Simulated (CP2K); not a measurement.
# GeSiH6O (SMILES [SiH3][O][GeH3]): B3LYP/6-31G(d) (spherical functions)

What is the energy change on altering one bond length of GeSiH6O at B3LYP/6-31G* (spherical functions)? 

The results are computed with CP2K 2026.2.

8 further runs of the same task are left out: 2 that didn't finish, 6 set aside as unsound or not needed.

### 1 The system as given

GeSiH6O has 9 atoms, charge 0, and is taken as a singlet. As SMILES, `[SiH3][O][GeH3]`. The shape is that of a PBE0-D4/def2-TZVP optimisation.

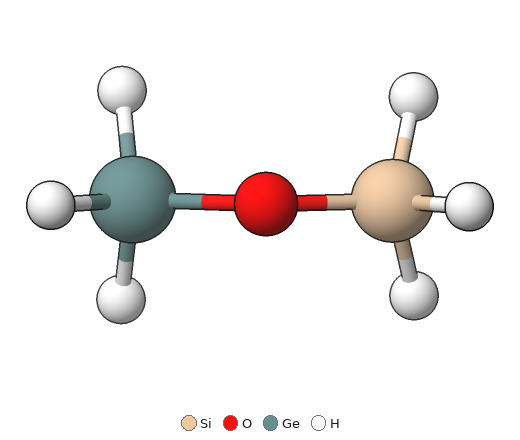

The structure, seen from a chosen angle (silicon light orange, oxygen red, germanium teal, hydrogen white).

### 2 The energy at B3LYP/6-31G(d) (spherical functions)

qs.inp

```
&global
  project qs
  run_type ENERGY
  print_level MEDIUM
&end global

&force_eval
  method Quickstep
  &dft
    basis_set_file_name ./6_31gs.basis
    potential_file_name POTENTIAL
    &qs
      method GAPW
      eps_default 1.0E-10
    &end qs
    &mgrid
      cutoff 280
      rel_cutoff 50
      ngrids 4
    &end mgrid
    &poisson
      periodic NONE
      poisson_solver MULTIPOLE
    &end poisson
    &scf
      scf_guess ATOMIC
      eps_scf 1.0E-06
      max_scf 40
      &ot
        minimizer DIIS
        preconditioner FULL_ALL
      &end ot
      &outer_scf
        eps_scf 1.0E-06
        max_scf 10
      &end outer_scf
    &end scf
    &xc
      &xc_functional
        &hyb_gga_xc_b3lyp
        &end hyb_gga_xc_b3lyp
      &end xc_functional
      &hf
        fraction 0.2
        &screening
          eps_schwarz 1.0E-10
        &end screening
        &memory
          max_memory 1050
        &end memory
      &end hf
    &end xc
    &print
      &moments
        periodic F
        reference COM
        max_moment 1
      &end moments
      &mo_cubes
        nlumo 5
        nhomo -1
        write_cube F
      &end mo_cubes
      &lowdin ON
      &end lowdin
      &hirshfeld OFF
      &end hirshfeld
    &end print
  &end dft
  &subsys
    &cell
      abc 11 11.2 11.2
      periodic NONE
    &end cell
    &coord
      Si    -0.686600     1.033100    -0.921400
      O      0.592700     0.201900    -0.339400
      Ge     0.809800    -1.049500     0.901700
      H     -1.697500     0.113200    -1.514500
      H     -0.195800     1.964800    -1.966700
      H     -1.355600     1.810800     0.159300
      H      2.310800    -1.355600     0.917000
      H     -0.018800    -2.280500     0.498400
      H      0.329300    -0.484400     2.248700
    &end coord
    &topology
      &center_coordinates
      &end center_coordinates
    &end topology
    &kind Si
      basis_set 6-31Gs
      potential ALL
      lebedev_grid 194
      radial_grid 100
    &end kind
    &kind O
      basis_set 6-31Gs
      potential ALL
      lebedev_grid 194
      radial_grid 100
    &end kind
    &kind Ge
      basis_set 6-31Gs
      potential ALL
      lebedev_grid 194
      radial_grid 100
    &end kind
    &kind H
      basis_set 6-31Gs
      potential ALL
      lebedev_grid 194
      radial_grid 100
    &end kind
  &end subsys
&end force_eval
```

The run is started by

```console
OMP_NUM_THREADS=1 cp2k.psmp -i qs.inp > qs.out 2>&1
```

Standard output:

```text
CP2K| version string:                                       CP2K version 2026.2
[...]
 GLOBAL| Method name                                                        CP2K
[...]
 GLOBAL| Run type                                                         ENERGY
[...]
 DFT| Spin restricted Kohn-Sham (RKS) calculation                            RKS
 DFT| Multiplicity                                                             1
[...]
 DFT| Charge                                                                   0
[...]
 FUNCTIONAL| HYB_GGA_XC_B3LYP:
[...]
 QS| Method:                                                                GAPW
[...]
 QS| Density cutoff [a.u.]:                                                140.0
[...]
 QS| Relative density cutoff [a.u.]:                                        25.0
[...]
                             - Atoms:                                          9
[...]
                             - Spherical basis functions:                     76
[...]
 Number of electrons:                                                         60
[...]
     1 OT DIIS     0.15E+00   11.9     0.69204109     -2320.3203703303 -2.32E+03
[...]
     8 OT DIIS     0.15E+00    3.2     0.00000027     -2445.1206747079  1.04E-09
  *** SCF run converged in     8 steps ***
[...]
  Overlap energy of the core charge distribution:               0.00001677564509
  Self energy of the core charge distribution:               -741.96868007109254
  Core Hamiltonian energy:                                  -1868.86158261322430
  Hartree energy:                                             180.84224615851184
  Exchange-correlation energy:                                -20.63314938055791
  Hartree-Fock Exchange energy:                               -21.62854672537468
[...]
                     Mulliken Population Analysis
 #  Atom  Element  Kind  Atomic population                           Net charge
       1     Si       1         13.407039                              0.592961
       2     O        2          8.628528                             -0.628528
       3     Ge       3         31.749270                              0.250730
       4     H        4          1.104336                             -0.104336
       5     H        4          1.087957                             -0.087957
       6     H        4          1.104449                             -0.104449
       7     H        4          0.963214                              0.036786
       8     H        4          0.977673                              0.022327
       9     H        4          0.977533                              0.022467
 # Total charge                             60.000000                  0.000000
[...]
  Dipole moment [Debye]
    X= -0.1226382E+00 Y= -0.9099339E+00 Z=  0.9646341E+00  Total=      1.3317427
[...]
 HOMO - LUMO gap [eV] :    7.793716
 ENERGY| Total FORCE_EVAL ( QS ) energy [hartree]          -2445.120674707891339
[...]
```

Run time: 3 min. Hardware: 1 thread of Intel Xeon at 2.70GHz, shared host; peak memory 0.85 GiB.

### 3 The distorted shape

gas.inp

```
&FORCE_EVAL
 METHOD QS
 &DFT
  BASIS_SET_FILE_NAME ./6_31gs.basis
  POTENTIAL_FILE_NAME POTENTIAL
  CHARGE 0
  MULTIPLICITY 1
  &QS
   METHOD GAPW
   EPS_DEFAULT 1.0E-10
  &END
  # real-space grids
  &MGRID
   CUTOFF 280
   REL_CUTOFF 50
   NGRIDS 4
  &END
  &POISSON
   PERIODIC NONE
   POISSON_SOLVER MULTIPOLE
  &END
  # self-consistent field
  &SCF
   SCF_GUESS ATOMIC
   EPS_SCF 1.0E-07
   MAX_SCF 80
   ADDED_MOS 3
   &DIAGONALIZATION
    ALGORITHM STANDARD
   &END
   &MIXING
    METHOD DIRECT_P_MIXING
    ALPHA 0.4
   &END
  &END
  # functional
  &XC
   &XC_FUNCTIONAL
    &HYB_GGA_XC_B3LYP
    &END
   &END
   &HF
    FRACTION 0.2
    &SCREENING
     EPS_SCHWARZ 1.0E-10
     SCREEN_ON_INITIAL_P F
    &END
    &INTERACTION_POTENTIAL
     POTENTIAL_TYPE COULOMB
    &END
    &MEMORY
     MAX_MEMORY 1050
    &END
   &END
  &END
  # extra output
  &PRINT
   &MOMENTS
    PERIODIC F
    REFERENCE COM
    MAX_MOMENT 1
   &END
   &MO ON
    ENERGIES T
    OCCUPATION_NUMBERS T
    NDIGITS 6
    &EACH
     QS_SCF 0
    &END
    ADD_LAST NUMERIC
   &END
   &LOWDIN ON
   &END
   &HIRSHFELD OFF
   &END
  &END
 &END
 # atoms, cell and kinds
 &SUBSYS
  &CELL
   ABC [angstrom] 11.2 11.4 11.3
   PERIODIC NONE
  &END
  &COORD
   UNIT bohr
   Si    -1.6601338     2.1879003    -1.9061762
   O      1.1200407     0.3815357    -0.6413730
   Ge     1.5303002    -1.9832676     1.7039660
   H     -3.5704580     0.4495413    -3.0269728
   H     -0.7326563     3.9485582    -3.8815069
   H     -2.9243606     3.6575403     0.1360508
   H      4.3667791    -2.5617127     1.7328789
   H     -0.0355269    -4.3095204     0.9418395
   H      0.6222868    -0.9153833     4.2494271
  &END
  &TOPOLOGY
   &CENTER_COORDINATES
   &END
  &END
  &KIND Si
   BASIS_SET 6-31Gs
   POTENTIAL ALL
   LEBEDEV_GRID 194
   RADIAL_GRID 100
  &END
  &KIND O
   BASIS_SET 6-31Gs
   POTENTIAL ALL
   LEBEDEV_GRID 194
   RADIAL_GRID 100
  &END
  &KIND Ge
   BASIS_SET 6-31Gs
   POTENTIAL ALL
   LEBEDEV_GRID 194
   RADIAL_GRID 100
  &END
  &KIND H
   BASIS_SET 6-31Gs
   POTENTIAL ALL
   LEBEDEV_GRID 194
   RADIAL_GRID 100
  &END
 &END
&END
&GLOBAL
 PROJECT_NAME gas
 RUN_TYPE ENERGY
 PRINT_LEVEL MEDIUM
&END
```

The run is started by

```console
OMP_NUM_THREADS=1 cp2k.psmp gas.inp > gas.out
```

Standard output, shortened:

```text
CP2K| version string:                                       CP2K version 2026.2
[...]
 GLOBAL| Method name                                                        CP2K
[...]
 GLOBAL| Run type                                                         ENERGY
[...]
 DFT| Spin restricted Kohn-Sham (RKS) calculation                            RKS
 DFT| Multiplicity                                                             1
[...]
 DFT| Charge                                                                   0
[...]
 FUNCTIONAL| HYB_GGA_XC_B3LYP:
[...]
 QS| Method:                                                                GAPW
[...]
 QS| Density cutoff [a.u.]:                                                140.0
[...]
 QS| Relative density cutoff [a.u.]:                                        25.0
[...]
                             - Atoms:                                          9
[...]
                             - Spherical basis functions:                     76
[...]
 Number of electrons:                                                         60
[...]
     1 P_Mix/Diag. 0.40E+00   12.5     0.68679937     -2445.1965545975 -2.45E+03
[...]
    15 DIIS/Diag.  0.82E-07    3.3     0.00000005     -2445.1006087806 -9.09E-13
  *** SCF run converged in    15 steps ***
[...]
  Overlap energy of the core charge distribution:               0.00001673989356
  Self energy of the core charge distribution:               -741.96868007109254
  Core Hamiltonian energy:                                  -1869.13659490743316
  Hartree energy:                                             181.10692263306936
  Exchange-correlation energy:                                -20.57360970890690
  Hartree-Fock Exchange energy:                               -21.60902987832129
[...]
                     Mulliken Population Analysis
 #  Atom  Element  Kind  Atomic population                           Net charge
       1     Si       1         13.389584                              0.610416
       2     O        2          8.689717                             -0.689717
       3     Ge       3         31.741974                              0.258026
       4     H        4          1.081061                             -0.081061
[...]
  Dipole moment [Debye]
    X= -0.1007927E+01 Y= -0.1092784E+00 Z=  0.3304367E+00  Total=      1.0663245
 ENERGY| Total FORCE_EVAL ( QS ) energy [hartree]          -2445.100608780587208
[...]
```

Wall time 62 s (1 thread of Intel Xeon at 2.70GHz, shared host); peak memory 0.86 GiB.

### 4 Outcome

Level: B3LYP/6-31G* (spherical functions).

| quantity | value |
| --- | --- |
| first shape: total energy | -2445.12067 Eh |
| first shape: dipole moment | 1.33 D |
| first shape: HOMO energy | -8.00 eV |
| first shape: LUMO energy | -0.21 eV |
| first shape: HOMO–LUMO gap | 7.79 eV |
| distorted shape: total energy | -2445.10061 Eh |
| distorted shape: dipole moment | 1.07 D |
| distorted shape: HOMO energy | -7.56 eV |
| distorted shape: LUMO energy | -0.56 eV |
| distorted shape: HOMO–LUMO gap | 7.01 eV |
| energy change with the Si1–O2 bond stretched from 1.633 to 1.878 Å | 0.546 eV |

With the Si1–O2 bond stretched from 1.633 to 1.878 Å the energy rises by 0.55 eV (52.7 kJ/mol). The first shape isn't relaxed at this level, so the change isn't measured from a minimum.
